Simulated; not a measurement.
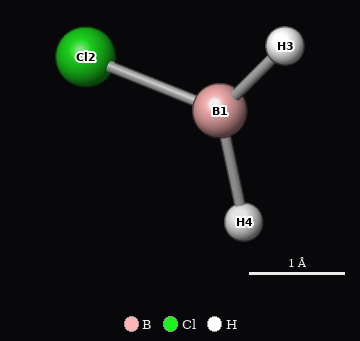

Fig. 1: The input geometry (ball-and-stick view, seen at an oblique angle; atoms are numbered from 1 in the order of the input).

# Molecular dynamics, with input and output: BH₂Cl (part 1 of 4)

The run: molecular dynamics of BH₂Cl. Method and program: RKS B3LYP-D4/6-31G*.

It belongs to a series of runs on one base structure; here: dynamics from the last frame of an earlier run. Figures and captions count atoms from 1; the log counts them from 0 in places.

**Log**
```
Engine: dft, x86_64-unknown-linux-gnu
Functional definition: B3LYP
  parameter a0 = 0.2
  parameter ax = 0.72
  parameter ac = 0.81
  exchange = (1 - a0 - ax)*slater_x + ax*b88_x + a0*exact_x
  correlation = (1 - ac)*vwn_rpa_c + ac*lyp_c
419 factors; integrals over basis functions are off by at most 4.3e-4 eV
mean field evaluation 1: about -13231.6817 eV, gradient 9.0e0 eV
mean field evaluation 2: about -13231.8732 eV, gradient 5.5e0 eV
mean field evaluation 4: about -13231.9621 eV, gradient 4.5e-1 eV
mean field evaluation 8: about -13231.9609 eV, gradient 1.9e-3 eV
mean field -13231.96091567 eV, -486.2655947056 hartree, gradient 4.7e-5 eV, S^2 0.000000; 0 other end points of the search recorded, 0 dependent functions left out
the calculation of the forces begins
reference -13231.96108656 eV, -486.2656009857 hartree; 12, 12 occupied and 26, 26 virtual orbitals, 419 factors
md step     0: t =     0.00 fs  T =  2250.0 K  F+E_penalty+E_count = -13232.02680001 eV  E_kin = 1.163340 eV  (20 SCF iters)
these checks for a lower state are left out or cut short: starts, cluster_reference, orbital_swaps, neighbouring_geometries, increment
419 factors; integrals over basis functions are off by at most 4.4e-4 eV
mean field evaluation 16: about -13231.9348 eV, gradient 1.2e-5 eV
mean field -13231.93480900 eV, -486.2646353031 hartree, gradient 3.3e-5 eV, S^2 0.000000; 0 other end points of the search recorded, 0 dependent functions left out
the calculation of the forces begins
reference -13231.93497998 eV, -486.2646415865 hartree; 12, 12 occupied and 26, 26 virtual orbitals, 419 factors
md step     1: t =     0.25 fs  T =  2221.5 K  F+E_penalty+E_count = -13232.00074746 eV  E_kin = 1.148628 eV  (22 SCF iters, 3 dispersion substeps)
[... from here on the SCF iterations and repeated set-up lines of each step are left out, up to the last step ...]
md step     2: t =     0.50 fs  T =  2097.5 K  F+E_penalty+E_count = -13231.96700478 eV  E_kin = 1.084489 eV  (22 SCF iters, 3 dispersion substeps)
md step     3: t =     0.75 fs  T =  2094.5 K  F+E_penalty+E_count = -13231.92753955 eV  E_kin = 1.082959 eV  (22 SCF iters, 3 dispersion substeps)
md step     4: t =     1.00 fs  T =  1997.6 K  F+E_penalty+E_count = -13231.88449427 eV  E_kin = 1.032858 eV  (22 SCF iters, 3 dispersion substeps)
md step     5: t =     1.25 fs  T =  1885.7 K  F+E_penalty+E_count = -13231.84108218 eV  E_kin = 0.974974 eV  (22 SCF iters, 3 dispersion substeps)
md step     6: t =     1.50 fs  T =  1843.0 K  F+E_penalty+E_count = -13231.79923911 eV  E_kin = 0.952895 eV  (22 SCF iters, 3 dispersion substeps)
md step     7: t =     1.75 fs  T =  1772.4 K  F+E_penalty+E_count = -13231.76043494 eV  E_kin = 0.916400 eV  (22 SCF iters, 3 dispersion substeps)
md step     8: t =     2.00 fs  T =  1760.4 K  F+E_penalty+E_count = -13231.72623863 eV  E_kin = 0.910206 eV  (22 SCF iters, 3 dispersion substeps)
md step     9: t =     2.25 fs  T =  1755.4 K  F+E_penalty+E_count = -13231.69809676 eV  E_kin = 0.907587 eV  (22 SCF iters, 3 dispersion substeps)
md step    10: t =     2.50 fs  T =  1748.7 K  F+E_penalty+E_count = -13231.67683640 eV  E_kin = 0.904162 eV  (22 SCF iters, 3 dispersion substeps)
md step    11: t =     2.75 fs  T =  1697.9 K  F+E_penalty+E_count = -13231.66293854 eV  E_kin = 0.877868 eV  (22 SCF iters, 3 dispersion substeps)
md step    12: t =     3.00 fs  T =  1610.8 K  F+E_penalty+E_count = -13231.65595107 eV  E_kin = 0.832830 eV  (20 SCF iters, 3 dispersion substeps)
md step    13: t =     3.25 fs  T =  1587.1 K  F+E_penalty+E_count = -13231.65529374 eV  E_kin = 0.820595 eV  (19 SCF iters, 3 dispersion substeps)
md step    14: t =     3.50 fs  T =  1535.1 K  F+E_penalty+E_count = -13231.66049476 eV  E_kin = 0.793706 eV  (22 SCF iters, 3 dispersion substeps)
md step    15: t =     3.75 fs  T =  1532.1 K  F+E_penalty+E_count = -13231.67011780 eV  E_kin = 0.792144 eV  (22 SCF iters, 3 dispersion substeps)
md step    16: t =     4.00 fs  T =  1588.2 K  F+E_penalty+E_count = -13231.68269995 eV  E_kin = 0.821168 eV  (22 SCF iters, 3 dispersion substeps)
md step    17: t =     4.25 fs  T =  1648.5 K  F+E_penalty+E_count = -13231.69673386 eV  E_kin = 0.852359 eV  (22 SCF iters, 3 dispersion substeps)
md step    18: t =     4.50 fs  T =  1686.3 K  F+E_penalty+E_count = -13231.71049604 eV  E_kin = 0.871902 eV  (21 SCF iters, 3 dispersion substeps)
md step    19: t =     4.75 fs  T =  1743.6 K  F+E_penalty+E_count = -13231.72303689 eV  E_kin = 0.901519 eV  (22 SCF iters, 3 dispersion substeps)
md step    20: t =     5.00 fs  T =  1775.0 K  F+E_penalty+E_count = -13231.73361004 eV  E_kin = 0.917733 eV  (22 SCF iters, 3 dispersion substeps)
md step    21: t =     5.25 fs  T =  1836.4 K  F+E_penalty+E_count = -13231.74128560 eV  E_kin = 0.949466 eV  (22 SCF iters, 3 dispersion substeps)
md step    22: t =     5.50 fs  T =  1867.9 K  F+E_penalty+E_count = -13231.74507913 eV  E_kin = 0.965755 eV  (22 SCF iters, 3 dispersion substeps)
md step    23: t =     5.75 fs  T =  1843.1 K  F+E_penalty+E_count = -13231.74454393 eV  E_kin = 0.952954 eV  (22 SCF iters, 3 dispersion substeps)
md step    24: t =     6.00 fs  T =  1830.3 K  F+E_penalty+E_count = -13231.73883791 eV  E_kin = 0.946356 eV  (22 SCF iters, 3 dispersion substeps)
md step    25: t =     6.25 fs  T =  1801.2 K  F+E_penalty+E_count = -13231.72674125 eV  E_kin = 0.931299 eV  (22 SCF iters, 3 dispersion substeps)
md step    26: t =     6.50 fs  T =  1768.0 K  F+E_penalty+E_count = -13231.70807177 eV  E_kin = 0.914136 eV  (22 SCF iters, 3 dispersion substeps)
md step    27: t =     6.75 fs  T =  1721.9 K  F+E_penalty+E_count = -13231.68329328 eV  E_kin = 0.890299 eV  (22 SCF iters, 3 dispersion substeps)
md step    28: t =     7.00 fs  T =  1697.3 K  F+E_penalty+E_count = -13231.65190365 eV  E_kin = 0.877549 eV  (22 SCF iters, 3 dispersion substeps)
md step    29: t =     7.25 fs  T =  1659.0 K  F+E_penalty+E_count = -13231.61486520 eV  E_kin = 0.857757 eV  (22 SCF iters, 3 dispersion substeps)
md step    30: t =     7.50 fs  T =  1590.3 K  F+E_penalty+E_count = -13231.57542638 eV  E_kin = 0.822243 eV  (22 SCF iters, 3 dispersion substeps)
md step    31: t =     7.75 fs  T =  1520.6 K  F+E_penalty+E_count = -13231.53628601 eV  E_kin = 0.786192 eV  (22 SCF iters, 3 dispersion substeps)
md step    32: t =     8.00 fs  T =  1400.2 K  F+E_penalty+E_count = -13231.50041020 eV  E_kin = 0.723985 eV  (23 SCF iters, 3 dispersion substeps)
md step    33: t =     8.25 fs  T =  1353.1 K  F+E_penalty+E_count = -13231.47157175 eV  E_kin = 0.699605 eV  (20 SCF iters, 3 dispersion substeps)
md step    34: t =     8.50 fs  T =  1339.5 K  F+E_penalty+E_count = -13231.45394856 eV  E_kin = 0.692571 eV  (20 SCF iters, 3 dispersion substeps)
md step    35: t =     8.75 fs  T =  1308.7 K  F+E_penalty+E_count = -13231.44994388 eV  E_kin = 0.676642 eV  (19 SCF iters, 3 dispersion substeps)
md step    36: t =     9.00 fs  T =  1340.0 K  F+E_penalty+E_count = -13231.46195423 eV  E_kin = 0.692838 eV  (20 SCF iters, 3 dispersion substeps)
md step    37: t =     9.25 fs  T =  1373.9 K  F+E_penalty+E_count = -13231.49104681 eV  E_kin = 0.710349 eV  (20 SCF iters, 3 dispersion substeps)
md step    38: t =     9.50 fs  T =  1429.6 K  F+E_penalty+E_count = -13231.53306837 eV  E_kin = 0.739167 eV  (21 SCF iters, 3 dispersion substeps)
md step    39: t =     9.75 fs  T =  1496.9 K  F+E_penalty+E_count = -13231.58577778 eV  E_kin = 0.773981 eV  (20 SCF iters, 3 dispersion substeps)
md step    40: t =    10.00 fs  T =  1614.4 K  F+E_penalty+E_count = -13231.64691244 eV  E_kin = 0.834702 eV  (23 SCF iters, 3 dispersion substeps)
md step    41: t =    10.25 fs  T =  1744.3 K  F+E_penalty+E_count = -13231.71218159 eV  E_kin = 0.901889 eV  (22 SCF iters, 3 dispersion substeps)
md step    42: t =    10.50 fs  T =  1937.1 K  F+E_penalty+E_count = -13231.77770137 eV  E_kin = 1.001551 eV  (22 SCF iters, 3 dispersion substeps)
md step    43: t =    10.75 fs  T =  2089.2 K  F+E_penalty+E_count = -13231.83935805 eV  E_kin = 1.080208 eV  (22 SCF iters, 3 dispersion substeps)
md step    44: t =    11.00 fs  T =  2188.2 K  F+E_penalty+E_count = -13231.89324997 eV  E_kin = 1.131363 eV  (22 SCF iters, 3 dispersion substeps)
md step    45: t =    11.25 fs  T =  2272.1 K  F+E_penalty+E_count = -13231.93674091 eV  E_kin = 1.174776 eV  (22 SCF iters, 3 dispersion substeps)
md step    46: t =    11.50 fs  T =  2341.4 K  F+E_penalty+E_count = -13231.96867596 eV  E_kin = 1.210572 eV  (22 SCF iters, 3 dispersion substeps)
md step    47: t =    11.75 fs  T =  2377.8 K  F+E_penalty+E_count = -13231.98832030 eV  E_kin = 1.229434 eV  (22 SCF iters, 3 dispersion substeps)
md step    48: t =    12.00 fs  T =  2353.8 K  F+E_penalty+E_count = -13231.99541400 eV  E_kin = 1.216991 eV  (22 SCF iters, 3 dispersion substeps)
md step    49: t =    12.25 fs  T =  2330.8 K  F+E_penalty+E_count = -13231.99096485 eV  E_kin = 1.205111 eV  (22 SCF iters, 3 dispersion substeps)
md step    50: t =    12.50 fs  T =  2339.8 K  F+E_penalty+E_count = -13231.97594432 eV  E_kin = 1.209784 eV  (22 SCF iters, 3 dispersion substeps)
md step    51: t =    12.75 fs  T =  2348.9 K  F+E_penalty+E_count = -13231.95149792 eV  E_kin = 1.214479 eV  (22 SCF iters, 3 dispersion substeps)
md step    52: t =    13.00 fs  T =  2269.3 K  F+E_penalty+E_count = -13231.91939873 eV  E_kin = 1.173325 eV  (22 SCF iters, 3 dispersion substeps)
md step    53: t =    13.25 fs  T =  2213.3 K  F+E_penalty+E_count = -13231.88193463 eV  E_kin = 1.144368 eV  (22 SCF iters, 3 dispersion substeps)
md step    54: t =    13.50 fs  T =  2151.9 K  F+E_penalty+E_count = -13231.84205376 eV  E_kin = 1.112607 eV  (22 SCF iters, 3 dispersion substeps)
md step    55: t =    13.75 fs  T =  2087.9 K  F+E_penalty+E_count = -13231.80213208 eV  E_kin = 1.079511 eV  (22 SCF iters, 3 dispersion substeps)
md step    56: t =    14.00 fs  T =  2015.6 K  F+E_penalty+E_count = -13231.76458072 eV  E_kin = 1.042169 eV  (22 SCF iters, 3 dispersion substeps)
md step    57: t =    14.25 fs  T =  2025.7 K  F+E_penalty+E_count = -13231.73187666 eV  E_kin = 1.047346 eV  (22 SCF iters, 3 dispersion substeps)
md step    58: t =    14.50 fs  T =  1973.5 K  F+E_penalty+E_count = -13231.70674897 eV  E_kin = 1.020372 eV  (21 SCF iters, 3 dispersion substeps)
md step    59: t =    14.75 fs  T =  1908.1 K  F+E_penalty+E_count = -13231.68951748 eV  E_kin = 0.986547 eV  (23 SCF iters, 3 dispersion substeps)
md step    60: t =    15.00 fs  T =  1891.9 K  F+E_penalty+E_count = -13231.68062384 eV  E_kin = 0.978191 eV  (21 SCF iters, 3 dispersion substeps)
md step    61: t =    15.25 fs  T =  1914.8 K  F+E_penalty+E_count = -13231.68119903 eV  E_kin = 0.990034 eV  (21 SCF iters, 3 dispersion substeps)
md step    62: t =    15.50 fs  T =  1961.0 K  F+E_penalty+E_count = -13231.69139369 eV  E_kin = 1.013904 eV  (23 SCF iters, 3 dispersion substeps)
md step    63: t =    15.75 fs  T =  1967.4 K  F+E_penalty+E_count = -13231.70933414 eV  E_kin = 1.017214 eV  (22 SCF iters, 3 dispersion substeps)
md step    64: t =    16.00 fs  T =  2041.0 K  F+E_penalty+E_count = -13231.73226984 eV  E_kin = 1.055283 eV  (22 SCF iters, 3 dispersion substeps)
md step    65: t =    16.25 fs  T =  2052.9 K  F+E_penalty+E_count = -13231.75843209 eV  E_kin = 1.061435 eV  (22 SCF iters, 3 dispersion substeps)
md step    66: t =    16.50 fs  T =  2077.8 K  F+E_penalty+E_count = -13231.78433618 eV  E_kin = 1.074311 eV  (22 SCF iters, 3 dispersion substeps)
md step    67: t =    16.75 fs  T =  2111.3 K  F+E_penalty+E_count = -13231.80882535 eV  E_kin = 1.091625 eV  (22 SCF iters, 3 dispersion substeps)
md step    68: t =    17.00 fs  T =  2158.8 K  F+E_penalty+E_count = -13231.83197419 eV  E_kin = 1.116178 eV  (22 SCF iters, 3 dispersion substeps)
md step    69: t =    17.25 fs  T =  2176.1 K  F+E_penalty+E_count = -13231.85226882 eV  E_kin = 1.125126 eV  (22 SCF iters, 3 dispersion substeps)
md step    70: t =    17.50 fs  T =  2239.8 K  F+E_penalty+E_count = -13231.86806448 eV  E_kin = 1.158063 eV  (22 SCF iters, 3 dispersion substeps)
md step    71: t =    17.75 fs  T =  2330.4 K  F+E_penalty+E_count = -13231.87905091 eV  E_kin = 1.204918 eV  (22 SCF iters, 3 dispersion substeps)
md step    72: t =    18.00 fs  T =  2343.1 K  F+E_penalty+E_count = -13231.88489920 eV  E_kin = 1.211456 eV  (22 SCF iters, 3 dispersion substeps)
md step    73: t =    18.25 fs  T =  2346.0 K  F+E_penalty+E_count = -13231.88533162 eV  E_kin = 1.212996 eV  (22 SCF iters, 3 dispersion substeps)
md step    74: t =    18.50 fs  T =  2372.4 K  F+E_penalty+E_count = -13231.87946296 eV  E_kin = 1.226651 eV  (22 SCF iters, 3 dispersion substeps)
md step    75: t =    18.75 fs  T =  2374.3 K  F+E_penalty+E_count = -13231.86618751 eV  E_kin = 1.227598 eV  (22 SCF iters, 3 dispersion substeps)
md step    76: t =    19.00 fs  T =  2366.5 K  F+E_penalty+E_count = -13231.84479068 eV  E_kin = 1.223595 eV  (22 SCF iters, 3 dispersion substeps)
md step    77: t =    19.25 fs  T =  2332.3 K  F+E_penalty+E_count = -13231.81452385 eV  E_kin = 1.205874 eV  (22 SCF iters, 3 dispersion substeps)
md step    78: t =    19.50 fs  T =  2262.9 K  F+E_penalty+E_count = -13231.77673223 eV  E_kin = 1.169988 eV  (21 SCF iters, 3 dispersion substeps)
md step    79: t =    19.75 fs  T =  2201.8 K  F+E_penalty+E_count = -13231.73287908 eV  E_kin = 1.138406 eV  (22 SCF iters, 3 dispersion substeps)
md step    80: t =    20.00 fs  T =  2092.9 K  F+E_penalty+E_count = -13231.68446332 eV  E_kin = 1.082134 eV  (22 SCF iters, 3 dispersion substeps)
md step    81: t =    20.25 fs  T =  1988.6 K  F+E_penalty+E_count = -13231.63471143 eV  E_kin = 1.028210 eV  (22 SCF iters, 3 dispersion substeps)
md step    82: t =    20.50 fs  T =  1884.2 K  F+E_penalty+E_count = -13231.58676382 eV  E_kin = 0.974181 eV  (22 SCF iters, 3 dispersion substeps)
md step    83: t =    20.75 fs  T =  1808.3 K  F+E_penalty+E_count = -13231.54285718 eV  E_kin = 0.934971 eV  (22 SCF iters, 3 dispersion substeps)
md step    84: t =    21.00 fs  T =  1744.0 K  F+E_penalty+E_count = -13231.50607220 eV  E_kin = 0.901740 eV  (22 SCF iters, 3 dispersion substeps)
md step    85: t =    21.25 fs  T =  1677.7 K  F+E_penalty+E_count = -13231.47981660 eV  E_kin = 0.867434 eV  (20 SCF iters, 3 dispersion substeps)
md step    86: t =    21.50 fs  T =  1663.6 K  F+E_penalty+E_count = -13231.46687639 eV  E_kin = 0.860132 eV  (20 SCF iters, 3 dispersion substeps)
md step    87: t =    21.75 fs  T =  1672.8 K  F+E_penalty+E_count = -13231.47084633 eV  E_kin = 0.864925 eV  (21 SCF iters, 3 dispersion substeps)
md step    88: t =    22.00 fs  T =  1711.3 K  F+E_penalty+E_count = -13231.48955234 eV  E_kin = 0.884785 eV  (21 SCF iters, 3 dispersion substeps)
md step    89: t =    22.25 fs  T =  1852.4 K  F+E_penalty+E_count = -13231.51931507 eV  E_kin = 0.957754 eV  (20 SCF iters, 3 dispersion substeps)
md step    90: t =    22.50 fs  T =  1917.7 K  F+E_penalty+E_count = -13231.55771186 eV  E_kin = 0.991517 eV  (22 SCF iters, 3 dispersion substeps)
md step    91: t =    22.75 fs  T =  1974.5 K  F+E_penalty+E_count = -13231.60067153 eV  E_kin = 1.020918 eV  (22 SCF iters, 3 dispersion substeps)
md step    92: t =    23.00 fs  T =  2041.5 K  F+E_penalty+E_count = -13231.64437501 eV  E_kin = 1.055563 eV  (22 SCF iters, 3 dispersion substeps)
md step    93: t =    23.25 fs  T =  2155.2 K  F+E_penalty+E_count = -13231.68584606 eV  E_kin = 1.114311 eV  (22 SCF iters, 3 dispersion substeps)
md step    94: t =    23.50 fs  T =  2217.0 K  F+E_penalty+E_count = -13231.72222589 eV  E_kin = 1.146276 eV  (22 SCF iters, 3 dispersion substeps)
md step    95: t =    23.75 fs  T =  2337.4 K  F+E_penalty+E_count = -13231.75067966 eV  E_kin = 1.208545 eV  (22 SCF iters, 3 dispersion substeps)
md step    96: t =    24.00 fs  T =  2350.1 K  F+E_penalty+E_count = -13231.76811464 eV  E_kin = 1.215119 eV  (22 SCF iters, 3 dispersion substeps)
md step    97: t =    24.25 fs  T =  2316.3 K  F+E_penalty+E_count = -13231.77304131 eV  E_kin = 1.197611 eV  (22 SCF iters, 3 dispersion substeps)
md step    98: t =    24.50 fs  T =  2374.8 K  F+E_penalty+E_count = -13231.76550534 eV  E_kin = 1.227841 eV  (21 SCF iters, 3 dispersion substeps)
md step    99: t =    24.75 fs  T =  2325.5 K  F+E_penalty+E_count = -13231.74576360 eV  E_kin = 1.202371 eV  (22 SCF iters, 3 dispersion substeps)
md step   100: t =    25.00 fs  T =  2209.2 K  F+E_penalty+E_count = -13231.71519912 eV  E_kin = 1.142266 eV  (22 SCF iters, 3 dispersion substeps)
md step   101: t =    25.25 fs  T =  2122.8 K  F+E_penalty+E_count = -13231.67602489 eV  E_kin = 1.097583 eV  (22 SCF iters, 3 dispersion substeps)
md step   102: t =    25.50 fs  T =  2064.4 K  F+E_penalty+E_count = -13231.63113043 eV  E_kin = 1.067356 eV  (22 SCF iters, 3 dispersion substeps)
md step   103: t =    25.75 fs  T =  2016.8 K  F+E_penalty+E_count = -13231.58363166 eV  E_kin = 1.042746 eV  (22 SCF iters, 3 dispersion substeps)
md step   104: t =    26.00 fs  T =  1923.5 K  F+E_penalty+E_count = -13231.53790882 eV  E_kin = 0.994539 eV  (22 SCF iters, 3 dispersion substeps)
md step   105: t =    26.25 fs  T =  1870.6 K  F+E_penalty+E_count = -13231.49688793 eV  E_kin = 0.967170 eV  (22 SCF iters, 3 dispersion substeps)
md step   106: t =    26.50 fs  T =  1863.4 K  F+E_penalty+E_count = -13231.46339854 eV  E_kin = 0.963477 eV  (22 SCF iters, 3 dispersion substeps)
md step   107: t =    26.75 fs  T =  1813.6 K  F+E_penalty+E_count = -13231.44176492 eV  E_kin = 0.937700 eV  (20 SCF iters, 3 dispersion substeps)
md step   108: t =    27.00 fs  T =  1747.9 K  F+E_penalty+E_count = -13231.43420696 eV  E_kin = 0.903739 eV  (20 SCF iters, 3 dispersion substeps)
md step   109: t =    27.25 fs  T =  1704.6 K  F+E_penalty+E_count = -13231.44094854 eV  E_kin = 0.881348 eV  (20 SCF iters, 3 dispersion substeps)
```

Timing: the B3LYP-D4/6-31G* dynamics run behind this (4 atoms in its input) took 2.4 min of wall time on one thread of AMD EPYC 7R43 (Zen 3), with a peak memory of 0.096 GiB. Command: `dft run input.yaml --threads 1 --pin off --max-ram 2048MiB --backend cpu --events-out ev --progress --plain --runs-dir out`. The host was shared, so the time is rough. The program was a development build.
